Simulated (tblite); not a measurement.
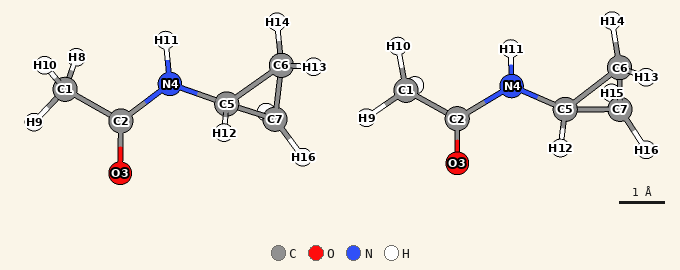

Two geometries of C₅H₉NO (charge +1, multiplicity 2), drawn at one scale. One is the start of a relaxation, the other its converged end. The picture is a ball-and-stick view, seen face on.

All numbers below come from GFN2-xTB geometry optimisation, gas phase (tblite 0.8.0). 

> Which geometry has the lower energy?

The right one is the relaxed one. The largest move after the best rigid fit is that of H8, 0.69 Å. Largest moves by element: H 0.69 Å, O 0.58 Å, C 0.27 Å, N 0.08 Å. Some distances before and after: C5–C7 1.502 → 1.565 Å, N4–C5 1.421 → 1.363 Å, C2–N4 1.377 → 1.430 Å, C6–C7 1.501 → 1.461 Å. Among the angles between lasting bonds that change: C1–C2–O3 121.7° → 128.1°, O3–C2–N4 125.2° → 119.4°, C5–C6–H13 118.2° → 113.1°. Groups turn about N4–C5 by about 35°. After 93 geometry steps the energy has fallen by 31.3 kJ/mol. The run took 0.52 s on 1 thread of Arm Neoverse V1, with other jobs on the host.
